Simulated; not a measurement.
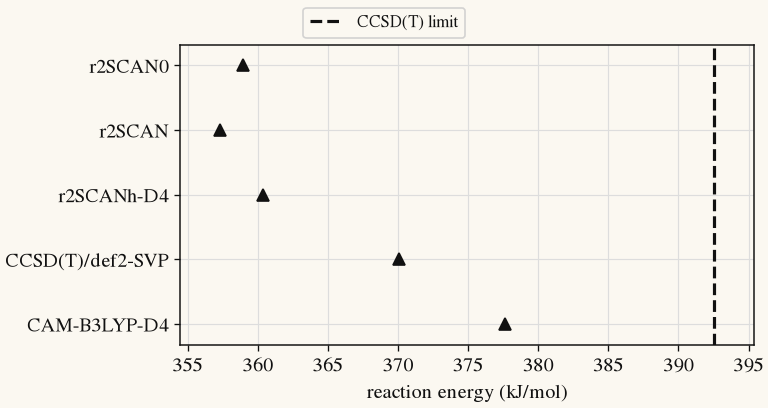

Electronic reaction energy of C₂H₁₁NSi₂ (C[SiH2]N(C)[SiH3]) → CH₃ ([CH3]) [doublet] + CH₈NSi₂ (CN([SiH2])[SiH3]) [doublet] (SMILES in brackets) at several levels (functionals in def2-TZVPP unless a basis is named), isolated molecules at PBE0-D4 triple-zeta geometries, minima by their frequencies, no zero-point or thermal terms. The line is frozen-core CCSD(T) at the basis limit (MP2 extrapolated from triple and quadruple zeta, plus CCSD(T) less MP2 in a smaller set). No dispersion term is added to r2SCAN0 and r2SCAN. The distance of CCSD(T)/def2-SVP to the limit includes basis error. The limit lies 10.0 kJ/mol from CCSD(T)/def2-TZVPP, so the line itself is uncertain by a part of that.

### What do zero-point energy and temperature add?

Zero-point change −22.5 kJ/mol; at 298.15 K and 1 bar the CCSD(T) limit plus thermal terms gives an enthalpy of reaction of 375.5 and a free energy of 330.1 kJ/mol (harmonic PBE0-D4 modes, ideal gas).

### Give the values.

```csv
level,kJ/mol,less CCSD(T) limit
r2SCAN0,359.0,−33.6
r2SCAN,357.3,−35.3
r2SCANh-D4,360.4,−32.2
CCSD(T)/def2-SVP,370.1,−22.5
CAM-B3LYP-D4,377.6,−15.0
CCSD(T) limit,392.6,0.0
```

Caveats: one conformer of each flexible molecule.
